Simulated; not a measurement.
# Run report: Ti24O49 (charge +1), geometry relaxation (part 1 of 3)

The run: geometry relaxation of Ti24O49 (defect cell, 73 atoms in the cell, total charge +1). Method and program: DFT, PBEsol, PAW, plane waves.

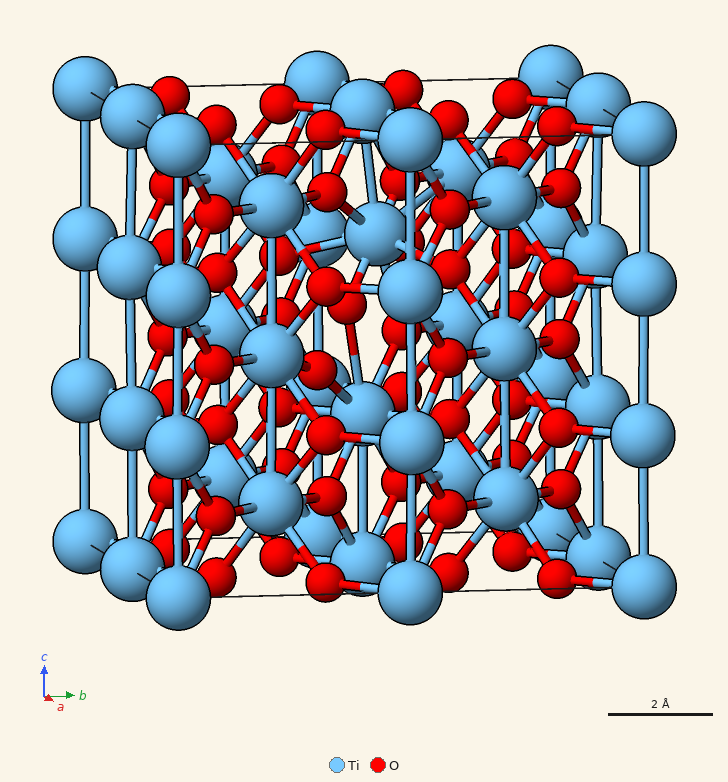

*The input geometry (ball-and-stick view of the cell of the calculation, seen slightly off an axis).*

**Input file**
```yaml
crystal:
  lattice:
    - [9.182828, 0.000000, 0.000000]
    - [0.000000, 9.182828, 0.000000]
    - [0.000000, 0.000000, 8.816612]
  atoms:
    - { symbol: Ti, position: [0.001070, 0.000525, 0.000175] }
    - { symbol: Ti, position: [0.002075, 0.997498, 0.333961] }
    - { symbol: Ti, position: [0.996290, 0.001464, 0.667853] }
    - { symbol: Ti, position: [0.999511, 0.498700, 0.999428] }
    - { symbol: Ti, position: [0.001575, 0.501834, 0.330915] }
    - { symbol: Ti, position: [0.996855, 0.499441, 0.664141] }
    - { symbol: Ti, position: [0.499553, 0.002682, 0.001029] }
    - { symbol: Ti, position: [0.500726, 0.001102, 0.334467] }
    - { symbol: Ti, position: [0.498518, 0.996069, 0.667850] }
    - { symbol: Ti, position: [0.498105, 0.496441, 0.000108] }
    - { symbol: Ti, position: [0.501521, 0.496816, 0.332087], spin: 0.125 }
    - { symbol: Ti, position: [0.465710, 0.533611, 0.724511], spin: 0.125 }
    - { symbol: Ti, position: [0.247642, 0.251432, 0.167242] }
    - { symbol: Ti, position: [0.248443, 0.250876, 0.498535] }
    - { symbol: Ti, position: [0.253021, 0.250544, 0.834403] }
    - { symbol: Ti, position: [0.255408, 0.747936, 0.164891] }
    - { symbol: Ti, position: [0.252440, 0.749322, 0.494912] }
    - { symbol: Ti, position: [0.249216, 0.750950, 0.831923] }
    - { symbol: Ti, position: [0.748447, 0.249495, 0.170935] }
    - { symbol: Ti, position: [0.753473, 0.250523, 0.498585] }
    - { symbol: Ti, position: [0.752100, 0.250077, 0.829516] }
    - { symbol: Ti, position: [0.744249, 0.755369, 0.168192] }
    - { symbol: Ti, position: [0.750319, 0.750525, 0.500458] }
    - { symbol: Ti, position: [0.750535, 0.750647, 0.834404] }
    - { symbol: O, position: [0.151937, 0.152196, 0.999006] }
    - { symbol: O, position: [0.152715, 0.151190, 0.329434] }
    - { symbol: O, position: [0.154420, 0.154012, 0.662723] }
    - { symbol: O, position: [0.154502, 0.652414, 0.000644] }
    - { symbol: O, position: [0.153588, 0.650106, 0.333503] }
    - { symbol: O, position: [0.151168, 0.656601, 0.662640] }
    - { symbol: O, position: [0.650047, 0.152702, 0.997980] }
    - { symbol: O, position: [0.652561, 0.154983, 0.335168] }
    - { symbol: O, position: [0.653916, 0.153369, 0.671339] }
    - { symbol: O, position: [0.653258, 0.650276, 0.995986] }
    - { symbol: O, position: [0.651232, 0.653472, 0.335613] }
    - { symbol: O, position: [0.655038, 0.653787, 0.666519], spin: 0.125 }
    - { symbol: O, position: [0.352072, 0.347575, 0.001376] }
    - { symbol: O, position: [0.349062, 0.345861, 0.331359] }
    - { symbol: O, position: [0.348907, 0.347295, 0.666201], spin: 0.125 }
    - { symbol: O, position: [0.351537, 0.847898, 0.000426] }
    - { symbol: O, position: [0.347171, 0.848007, 0.335416] }
    - { symbol: O, position: [0.347692, 0.847313, 0.669005] }
    - { symbol: O, position: [0.848502, 0.347063, 0.006643] }
    - { symbol: O, position: [0.846471, 0.349078, 0.331806] }
    - { symbol: O, position: [0.849744, 0.348651, 0.660470] }
    - { symbol: O, position: [0.846906, 0.844680, 0.002275] }
    - { symbol: O, position: [0.848850, 0.847824, 0.336018] }
    - { symbol: O, position: [0.846597, 0.849544, 0.667297] }
    - { symbol: O, position: [0.097986, 0.403415, 0.164158] }
    - { symbol: O, position: [0.099141, 0.401627, 0.497447] }
    - { symbol: O, position: [0.094942, 0.403589, 0.834207] }
    - { symbol: O, position: [0.097837, 0.897567, 0.170211] }
    - { symbol: O, position: [0.093988, 0.903585, 0.499614] }
    - { symbol: O, position: [0.097603, 0.904132, 0.836102] }
    - { symbol: O, position: [0.596953, 0.400245, 0.164598] }
    - { symbol: O, position: [0.630374, 0.372914, 0.447845], spin: 0.125 }
    - { symbol: O, position: [0.596299, 0.401110, 0.835990], spin: 0.125 }
    - { symbol: O, position: [0.601737, 0.902044, 0.168116] }
    - { symbol: O, position: [0.596776, 0.899978, 0.499267] }
    - { symbol: O, position: [0.599114, 0.902520, 0.833173] }
    - { symbol: O, position: [0.404884, 0.098011, 0.164378] }
    - { symbol: O, position: [0.399801, 0.097599, 0.500927] }
    - { symbol: O, position: [0.399052, 0.101057, 0.834031] }
    - { symbol: O, position: [0.402097, 0.598726, 0.167118] }
    - { symbol: O, position: [0.406329, 0.599102, 0.502423], spin: 0.125 }
    - { symbol: O, position: [0.401850, 0.596128, 0.832243] }
    - { symbol: O, position: [0.900260, 0.101233, 0.166456] }
    - { symbol: O, position: [0.901266, 0.097110, 0.500589] }
    - { symbol: O, position: [0.901240, 0.096305, 0.833156] }
    - { symbol: O, position: [0.902563, 0.598225, 0.168947] }
    - { symbol: O, position: [0.901131, 0.599141, 0.503085] }
    - { symbol: O, position: [0.907259, 0.601939, 0.831567] }
    - { symbol: O, position: [0.550257, 0.452488, 0.580505], spin: 0.125 }
  symmetry: { detect: false }
kpoints:
  mp_grid: { grid: [1, 1, 1], shift: [0.25, 0.25, 0.25] }
hamiltonian:
  xc: pbesol
total_charge: 1
magnetization:
  spin_polarized: true
scf:
  occupations: { method: fermi_dirac, width: 0.01 }
relax:
  f_tol: 0.03
  max_steps: 80
  escape_saddle: false
  adjacent_minimum: "off"
output:
  forces: true
  eigenvalues: true
  populations: true
  charged_corrections: { epsilon: 100 }
```

Hardware: 1 × NVIDIA H100 80GB HBM3, 4 threads of AMD EPYC, 65 GiB of memory available, shared host.

Launched with:
```bash
dft run in.yaml --threads 4 --pin off --max-ram 61750MiB --runs-dir r --events-out ev --progress --plain --backend cuda --devices 0, --max-vram 37GiB
```

**The program's output**
```
Pseudopotentials: kind: paw
Functional definition: PBEsol
  exchange = pbesol_x
  correlation = pbesol_c
Crystal: 73 atoms, lattice volume = 743.455 Å³
Basis set: ecut = 420 eV, 14577 PW (Γ), exchange–correlation on 128×128×120 points (8 copies of the dense FFT grid, shifted against one another)
Bands: 364, of which v1, the nominal top of the filled ones, is band 291 counted from 1 (290 counted from 0)
Symmetry: 1 space group operations
k-points: 1
Non-local potential: Ti, projectors of the file, l = 0: 3, l = 1: 2, l = 2: 3, l = 3: 1
Non-local potential: O, projectors of the file, l = 0: 2, l = 1: 2, l = 2: 1
PAW form: soft (Blöchl's): semilocal exchange-correlation on the pseudo side does not see the compensation charge
PAW frozen core: Ti, regenerated for the run's functional, and the local potential with it (the file was generated under x = pbe(κ = 0.804, μ = 0.2195149727645171), c = pbe(β = 0.06672455060314922))
PAW frozen core: O, regenerated for the run's functional, and the local potential with it (the file was generated under x = pbe(κ = 0.804, μ = 0.2195149727645171), c = pbe(β = 0.06672455060314922))
PAW one-centre angular grid: Ti, 590 points (default); XC on 64 Gauss nodes
PAW one-centre angular grid: O, 110 points (default); XC on 64 Gauss nodes
Initial density: superposition of atomic densities (chi_scale 0.1, normalization cell, long waves kept (reshape's long-wave potential 0.30 eV rms))
Starting moments: Σ|m| = 1 μB on 8 of 73 sites
Initial wavefunctions: pseudopotential atomic-orbital guess
Functional: x = pbesol(κ = 0.804, μ = 0.12345679012345678), c = pbesol(β = 0.046)
SCF iter   1: F=—  HF=-86944.544290 eV  |F-HF|=—  |Δ(HF+E_count)|=         —  Δρ=4.12e-2 (↑4.01e-2 ↓4.12e-2)  dr2=8.26e1  dr2_m=1.05e-1  M=0.999 μB ∫|m|=1.144 μB  β_m=0.30  ethr=3.10e-3  ⟨swp⟩=4.0  Hψ=2335  notcnv=0  defer=15
Mixer restart at iter 1: flushing history
preconditioner: auto → Resta (q_TF=auto, 2.618 Å⁻¹)  ε∞=8.7  [insulator: Δε(μ)=0.154 eV  Ē_g=9.703 eV  σ=0.010 eV  W_gap=1.00  n_scr=234 (ndim 8)  ℏωp=26.9 eV  f_vac=0.000  D(μ)=0.10/eV (n_scr^D=0)  ε∞_Penn≈8.7]
spin=Collinear: Resta preconditioning applied to the charge; magnetization (m = ρ↑ − ρ↓) channel mixes plain (no charge-response kernel on spin).
SCF iter   2: F=—  HF=-86936.534774 eV  |F-HF|=—  |Δ(HF+E_count)|=    8.01e0  Δρ=2.42e-2 (↑2.37e-2 ↓2.42e-2)  dr2=2.30e1  dr2_m=1.37e-1  M=1.000 μB ∫|m|=1.071 μB  β_m=0.43  ethr=3.10e-3  ⟨swp⟩=2.0  Hψ=1242  notcnv=0  defer=132
SCF iter   3: F=—  HF=-86941.382096 eV  |F-HF|=—  |Δ(HF+E_count)|=    4.85e0  Δρ=1.36e-2 (↑1.36e-2 ↓1.33e-2)  dr2=4.84e0  dr2_m=5.56e-2  M=1.000 μB ∫|m|=1.074 μB  β_m=0.57  ethr=3.10e-3  ⟨swp⟩=4.0  Hψ=1392  notcnv=0  defer=134
SCF iter   4: F=—  HF=-86944.966159 eV  |F-HF|=—  |Δ(HF+E_count)|=    3.58e0  Δρ=6.67e-3 (↑6.45e-3 ↓6.67e-3)  dr2=1.32e0  dr2_m=7.03e-3  M=1.000 μB ∫|m|=1.100 μB  β_m=0.61  ethr=8.34e-4  ⟨swp⟩=2.0  Hψ=1238  notcnv=0  defer=136
SCF iter   5: F=—  HF=-86945.021464 eV  |F-HF|=—  |Δ(HF+E_count)|=   5.53e-2  Δρ=2.85e-3 (↑2.80e-3 ↓2.85e-3)  dr2=2.84e-1  dr2_m=2.15e-3  M=1.000 μB ∫|m|=1.129 μB  β_m=0.67  ethr=2.27e-4  ⟨swp⟩=3.0  Hψ=1276  notcnv=0  defer=136
SCF iter   6: F=—  HF=-86945.028535 eV  |F-HF|=—  |Δ(HF+E_count)|=         —  Δρ=1.47e-3 (↑1.43e-3 ↓1.47e-3)  dr2=6.33e-2  dr2_m=4.34e-4  M=1.000 μB ∫|m|=1.145 μB  β_m=0.67  ethr=4.89e-5  ⟨swp⟩=3.0  Hψ=1234  notcnv=0  defer=134
SCF iter   7: F=—  HF=-86945.041057 eV  |F-HF|=—  |Δ(HF+E_count)|=   1.25e-2  Δρ=1.11e-3 (↑5.63e-4 ↓1.11e-3)  dr2=1.37e-2  dr2_m=1.78e-3  M=1.000 μB ∫|m|=1.152 μB  β_m=0.83  ethr=1.09e-5  ⟨swp⟩=2.0  Hψ=1120  notcnv=0  defer=134
SCF iter   8: F=—  HF=-86945.050503 eV  |F-HF|=—  |Δ(HF+E_count)|=   9.45e-3  Δρ=7.10e-4 (↑5.01e-4 ↓7.10e-4)  dr2=8.13e-3  dr2_m=6.96e-4  M=1.000 μB ∫|m|=1.151 μB  β_m=0.85  ethr=2.37e-6  ⟨swp⟩=2.0  Hψ=1130  notcnv=0  defer=134
SCF iter   9: F=—  HF=-86945.051566 eV  |F-HF|=—  |Δ(HF+E_count)|=   1.06e-3  Δρ=5.01e-4 (↑3.26e-4 ↓5.01e-4)  dr2=3.24e-3  dr2_m=3.39e-4  M=1.000 μB ∫|m|=1.150 μB  β_m=0.82  ethr=1.40e-6  ⟨swp⟩=2.0  Hψ=1230  notcnv=0  defer=134
SCF iter  10: F=—  HF=-86945.051338 eV  |F-HF|=—  |Δ(HF+E_count)|=   2.28e-4  Δρ=3.13e-4 (↑1.56e-4 ↓3.13e-4)  dr2=8.07e-4  dr2_m=1.62e-4  M=1.000 μB ∫|m|=1.149 μB  β_m=0.85  ethr=5.57e-7  ⟨swp⟩=2.0  Hψ=1117  notcnv=0  defer=134
SCF iter  11: F=—  HF=-86945.051347 eV  |F-HF|=—  |Δ(HF+E_count)|=   9.33e-6  Δρ=1.92e-4 (↑7.68e-5 ↓1.92e-4)  dr2=2.14e-4  dr2_m=6.69e-5  M=1.000 μB ∫|m|=1.149 μB  β_m=0.93  ethr=1.39e-7  ⟨swp⟩=2.0  Hψ=1112  notcnv=0  defer=134
SCF iter  12: F=—  HF=-86945.051398 eV  |F-HF|=—  |Δ(HF+E_count)|=   5.06e-5  Δρ=1.66e-4 (↑9.59e-5 ↓1.66e-4)  dr2=2.93e-4  dr2_m=3.74e-5  M=1.000 μB ∫|m|=1.149 μB  β_m=0.85  ethr=3.69e-8  ⟨swp⟩=2.5  Hψ=1237  notcnv=0  defer=134
SCF iter  13: F=—  HF=-86945.051375 eV  |F-HF|=—  |Δ(HF+E_count)|=   2.22e-5  Δρ=8.38e-5 (↑4.83e-5 ↓8.38e-5)  dr2=6.48e-5  dr2_m=1.14e-5  M=1.000 μB ∫|m|=1.149 μB  β_m=0.87  ethr=3.69e-8  ⟨swp⟩=2.0  Hψ=1189  notcnv=0  defer=134
SCF iter  14: F=—  HF=-86945.051379 eV  |F-HF|=—  |Δ(HF+E_count)|=   3.12e-6  Δρ=4.44e-5 (↑3.45e-5 ↓4.44e-5)  dr2=4.01e-5  dr2_m=1.59e-6  M=1.000 μB ∫|m|=1.149 μB  β_m=0.75  ethr=1.11e-8  ⟨swp⟩=2.5  Hψ=1449  notcnv=0  defer=134
SCF iter  15: F=—  HF=-86945.051374 eV  |F-HF|=—  |Δ(HF+E_count)|=   4.83e-6  Δρ=2.17e-5 (↑1.48e-5 ↓2.17e-5)  dr2=6.10e-6  dr2_m=6.80e-7  M=1.000 μB ∫|m|=1.149 μB  β_m=0.78  ethr=6.90e-9  ⟨swp⟩=2.0  Hψ=1066  notcnv=0  defer=134
SCF iter  16: F=—  HF=-86945.051374 eV  |F-HF|=—  |Δ(HF+E_count)|=   8.28e-7  Δρ=2.08e-5 (↑8.34e-6 ↓2.08e-5)  dr2=3.00e-6  dr2_m=7.87e-7  M=1.000 μB ∫|m|=1.149 μB  β_m=0.89  ethr=1.05e-9  ⟨swp⟩=9.0  Hψ=3109  notcnv=0
SCF iter  17: F=-86945.051374 eV  HF=-86945.051375 eV  |F-HF|=1.26e-6  |Δ(HF+E_count)|=   3.88e-7  Δρ=7.94e-6 (↑7.30e-6 ↓7.94e-6)  dr2=1.62e-6  dr2_m=2.54e-8  M=1.000 μB ∫|m|=1.149 μB  ethr=5.17e-10  ⟨swp⟩=3.5  Hψ=1697  notcnv=0
SCF 1 converged in 17 iterations: F = -86945.051374 eV  dr2 = 1.62e-6
  greatest PAW one-centre occupation: 1.001 electrons in one spin orbital (limit 2), on the Ti atom at site 11 (counted from 0), in its partial waves of l = 1
relax step   1: F+E_penalty+E_count = -86945.05137363 eV  Δ(F+E_penalty+E_count) = +0.000e0 eV  max|allowed force component| = 3.745e1 eV/Å  Δτ_max = 0.0000 Å  (17 SCF iters, dr2 threshold 2.25e-5 eV, accepted)
Initial density: handed on by an earlier stage of this run
Starting moments: Σ|m| = 1 μB on 8 of 73 sites; this step starts from the density that it was given
Initial wavefunctions: those handed on with the density
iter 1 solved again at ethr=3.62e-4 eV; its pass at ethr=3.10e-3 eV (dr2=2.11e0 eV) is discarded
preconditioner: auto → Resta (q_TF=auto, 2.618 Å⁻¹)  ε∞=8.7  [insulator: Δε(μ)=0.222 eV  Ē_g=9.685 eV  σ=0.010 eV  W_gap=1.00  n_scr=234 (ndim 8)  ℏωp=26.9 eV  f_vac=0.016  D(μ)=0.00/eV (n_scr^D=0)  ε∞_Penn≈8.7]
spin=Collinear: Resta preconditioning applied to the charge; magnetization (m = ρ↑ − ρ↓) channel mixes plain (no charge-response kernel on spin).
relax step   2: F+E_penalty+E_count = -86955.60428804 eV  Δ(F+E_penalty+E_count) = -1.055e1 eV  max|allowed force component| = 1.214e1 eV/Å  Δτ_max = 0.1917 Å  (10 SCF iters, dr2 threshold 1.00e-4 eV, accepted)
preconditioner: auto → Resta (q_TF=auto, 2.618 Å⁻¹)  ε∞=8.7  [insulator: Δε(μ)=0.542 eV  Ē_g=9.683 eV  σ=0.010 eV  W_gap=1.00  n_scr=234 (ndim 8)  ℏωp=26.9 eV  f_vac=0.015  D(μ)=0.00/eV (n_scr^D=0)  ε∞_Penn≈8.7]
spin=Collinear: Resta preconditioning applied to the charge; magnetization (m = ρ↑ − ρ↓) channel mixes plain (no charge-response kernel on spin).
relax step   3: F+E_penalty+E_count = -86958.88952193 eV  Δ(F+E_penalty+E_count) = -3.285e0 eV  max|allowed force component| = 6.137e0 eV/Å  Δτ_max = 0.2000 Å  (8 SCF iters, dr2 threshold 1.00e-4 eV, accepted)
preconditioner: auto → Resta (q_TF=auto, 2.618 Å⁻¹)  ε∞=8.7  [insulator: Δε(μ)=0.597 eV  Ē_g=9.666 eV  σ=0.010 eV  W_gap=1.00  n_scr=234 (ndim 8)  ℏωp=26.9 eV  f_vac=0.015  D(μ)=0.00/eV (n_scr^D=0)  ε∞_Penn≈8.7]
spin=Collinear: Resta preconditioning applied to the charge; magnetization (m = ρ↑ − ρ↓) channel mixes plain (no charge-response kernel on spin).
relax step   4: F+E_penalty+E_count = -86960.05934199 eV  Δ(F+E_penalty+E_count) = -1.170e0 eV  max|allowed force component| = 7.815e-1 eV/Å  Δτ_max = 0.2000 Å  (8 SCF iters, dr2 threshold 1.00e-4 eV, accepted)
preconditioner: auto → Resta (q_TF=auto, 2.618 Å⁻¹)  ε∞=8.7  [insulator: Δε(μ)=0.311 eV  Ē_g=9.680 eV  σ=0.010 eV  W_gap=1.00  n_scr=234 (ndim 8)  ℏωp=26.9 eV  f_vac=0.014  D(μ)=0.00/eV (n_scr^D=0)  ε∞_Penn≈8.7]
spin=Collinear: Resta preconditioning applied to the charge; magnetization (m = ρ↑ − ρ↓) channel mixes plain (no charge-response kernel on spin).
relax step   5: F+E_penalty+E_count = -86960.33372336 eV  Δ(F+E_penalty+E_count) = -2.744e-1 eV  max|allowed force component| = 1.065e0 eV/Å  Δτ_max = 0.2000 Å  (9 SCF iters, dr2 threshold 3.82e-5 eV, accepted)
preconditioner: auto → Resta (q_TF=auto, 2.618 Å⁻¹)  ε∞=8.7  [insulator: Δε(μ)=0.173 eV  Ē_g=9.658 eV  σ=0.010 eV  W_gap=1.00  n_scr=234 (ndim 8)  ℏωp=26.9 eV  f_vac=0.013  D(μ)=0.04/eV (n_scr^D=0)  ε∞_Penn≈8.7]
spin=Collinear: Resta preconditioning applied to the charge; magnetization (m = ρ↑ − ρ↓) channel mixes plain (no charge-response kernel on spin).
relax step   6: F+E_penalty+E_count = -86960.67715887 eV  Δ(F+E_penalty+E_count) = -3.434e-1 eV  max|allowed force component| = 1.233e0 eV/Å  Δτ_max = 0.2000 Å  (9 SCF iters, dr2 threshold 7.09e-5 eV, accepted)
preconditioner: auto → Resta (q_TF=auto, 2.618 Å⁻¹)  ε∞=8.8  [insulator: Δε(μ)=0.106 eV  Ē_g=9.642 eV  σ=0.010 eV  W_gap=0.99  n_scr=234 (ndim 8)  ℏωp=26.9 eV  f_vac=0.013  D(μ)=1.00/eV (n_scr^D=0)  ε∞_Penn≈8.8]
spin=Collinear: Resta preconditioning applied to the charge; magnetization (m = ρ↑ − ρ↓) channel mixes plain (no charge-response kernel on spin).
```

Timing: the run behind this (73 atoms in its input, 3 SCF iterations) took 65 s on one NVIDIA H100 GPU, with 4 threads of AMD EPYC 7R13. The machine was shared with other jobs. The program was a development build.
